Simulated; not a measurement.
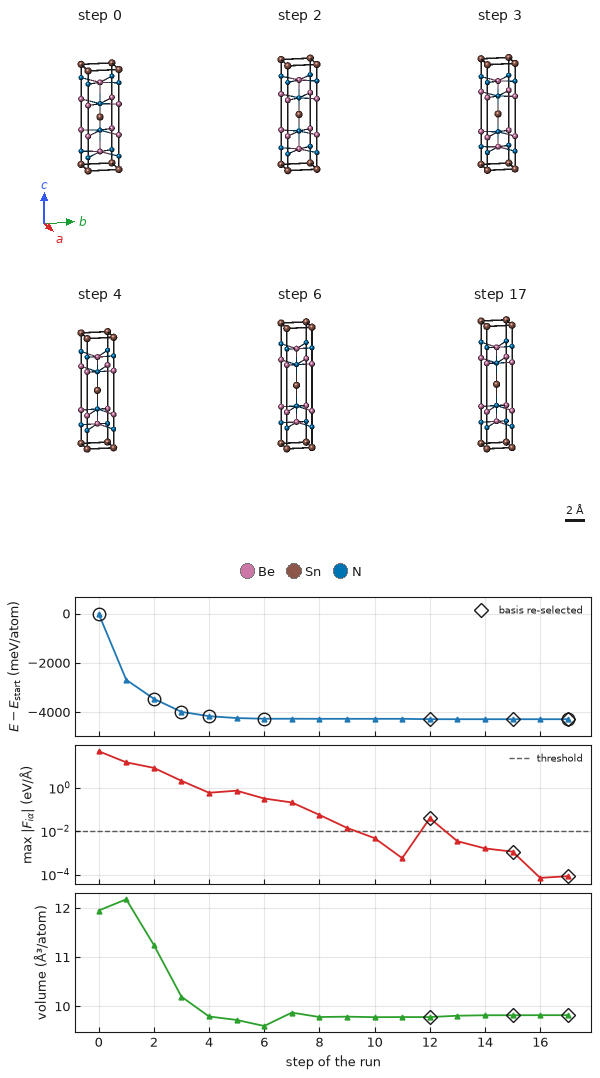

Frames of a relaxation of solid Be2SnN2 (built on the K2NiO2-139 type type), marked on the history of the run. A ball-and-stick model of the conventional cell (2 times the calculation's cell), seen slightly off an axis. Lengths and directions refer to the drawn axes.

Method: DFT, PBEsol, plane waves, PAW.

Input file:
```yaml
crystal:
  lattice:
    - [-1.66319382, 1.66319382, 5.40020885]
    - [1.66319382, -1.66319382, 5.40020885]
    - [1.66319382, 1.66319382, -5.40020885]
  atoms:
    - { symbol: Be, position: [0.6544074, 0.6544074, 0.0] }
    - { symbol: Be, position: [0.3455926, 0.3455926, 0.0] }
    - { symbol: Sn, position: [0.0, 0.0, 0.0] }
    - { symbol: "N", position: [0.1327108, 0.1327108, 0.0] }
    - { symbol: "N", position: [0.8672892, 0.8672892, 0.0] }
kpoints:
  mp_grid: { grid: [8, 8, 8] }
hamiltonian:
  xc: pbesol
scf:
  occupations: { method: fermi_dirac, width: 0.03 }
relax:
  f_tol: 0.01
  cell: {}
  max_steps: 120
```

Run as
```bash
dft run input.yaml --threads 2 --pin off --max-ram 2211MiB --backend cpu --events-out ev --progress --plain --runs-dir out
```

**Describe the path.**

The energy falls by 4286 meV per atom in 14 accepted moves (17 points after the start). Largest force component: 48 eV/Å at the start, under 0.0001 eV/Å at the end. The pressure goes from 103.15 to 0.00 GPa. At 3 points the geometry stayed and the basis and grid were re-selected for the new cell (energy shift of 14.8 meV per atom at most each time). The largest moves relative to the cell, 0.58 Å, are those of Be1 and Be2. Be1 goes along +c. By element the largest moves are Be 0.58 Å, N 0.53 Å. Sn stays in place. The volume changes by −17.8 %, with a = b 3.326 → 2.726 Å (−18.0 %), c 10.800 → 13.212 Å (+22.3 %). Among the contacts that change: Sn3–N4 1.433 → 2.284 Å, Sn3–Sn3 3.326 → 2.726 Å, Be1–N5 2.299 → 1.706 Å, Be1–N4 2.364 → 1.956 Å. The space group stays I4/mmm (No. 139). From step 0 to 2: N atoms move most (0.29 Å), volume −5.9 %, energy −3455 meV per atom. From step 2 to 3: Be atoms move most (0.20 Å), volume −9.4 %, energy −531 meV per atom. From step 3 to 4: Be atoms move most (0.11 Å), volume −4.0 %, energy −176 meV per atom. From step 4 to 6: N atoms move most (0.05 Å), volume −2.0 %, energy −105 meV per atom. From step 6 to 17: Be atoms move most (0.03 Å), volume +2.3 %, energy −18.8 meV per atom.

```
step  E − E(0), meV/atom  largest force component, eV/Å  pressure, GPa  volume, Å³/atom                      note
   0                0.00                        48.1899         103.15           11.951                          
   1            -2685.54                        14.7959          20.71           12.180                          
   2            -3454.56                         8.2311           5.52           11.250                          
   3            -3985.87                         2.0885           6.03           10.198                          
   4            -4161.72                         0.5889           5.88            9.794                          
   5            -4238.60                         0.7323           0.60            9.724                          
   6            -4266.87                         0.3197           2.25            9.601                          
   7            -4266.45                         0.2104          -1.70            9.874                          
   8            -4269.54                         0.0563           0.05            9.783                          
   9            -4269.55                         0.0142          -0.15            9.791                          
  10            -4269.62                         0.0048           0.02            9.780                          
  11            -4269.61                         0.0006           0.00            9.782                          
  12            -4284.45                         0.0395           0.80            9.782  same geometry, new basis
  13            -4285.56                         0.0035           0.18            9.810                          
  14            -4285.55                         0.0016           0.01            9.820                          
  15            -4285.70                         0.0011           0.02            9.820  same geometry, new basis
  16            -4285.70                         0.0001           0.00            9.821                          
  17            -4285.71                         0.0001           0.00            9.821  same geometry, new basis
```

The PBEsol relaxation behind this (5 atoms in its input) took 27 s on 2 threads of Arm Neoverse V2, with a peak memory of 0.38 GiB. The host was shared with other jobs. The program was a development build.
